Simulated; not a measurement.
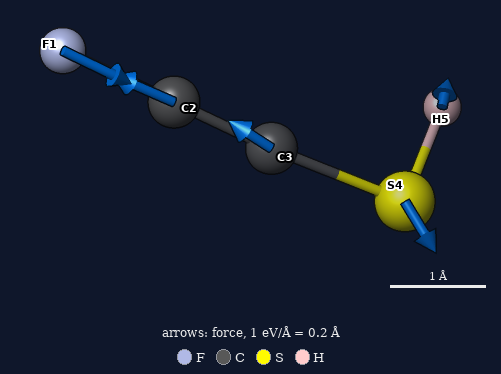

Starting geometry of C₂HFS (coarse preliminary run) with the computed forces as blue arrows. Style: ball-and-stick. Shown at a tilt.

The start comes from a force field.

Theory: RKS PBE-D4/def2-SVP. Set-up: force threshold 0.03 eV/Å; at most 200 steps.

### Is this structure relaxed? If not, where do the atoms go?

It isn't relaxed: the largest force vector, on F1, is 4.42 eV/Å. The final displacements follow the starting forces only in part (cosine between the two patterns 0.75). C3 moves most after the best rigid fit: 0.10 Å. By element the largest moves are C 0.10 Å, F 0.08 Å, S 0.06 Å, H 0.02 Å. Among the contacts that change: F1–C2 1.405 → 1.285 Å, C3–S4 1.621 → 1.696 Å, S4–H5 1.302 → 1.368 Å, C2–C3 1.229 → 1.223 Å. Among the angles between lasting bonds that change: C3–S4–H5 102.0° → 97.1°, C2–C3–S4 176.5° → 174.0°. The energy falls by 46.4 kJ/mol in 5 geometry steps. The largest force component goes from 3 to 0.015 eV/Å.

Timing: the run behind this (5 atoms in its input) took 4.3 s of wall time on 2 threads of Arm Neoverse V2. The command was `dft run in.yaml --threads 2 --pin off --events-out ev --progress --plain --max-ram 4352MiB`. The host was shared, and the program was a development build.
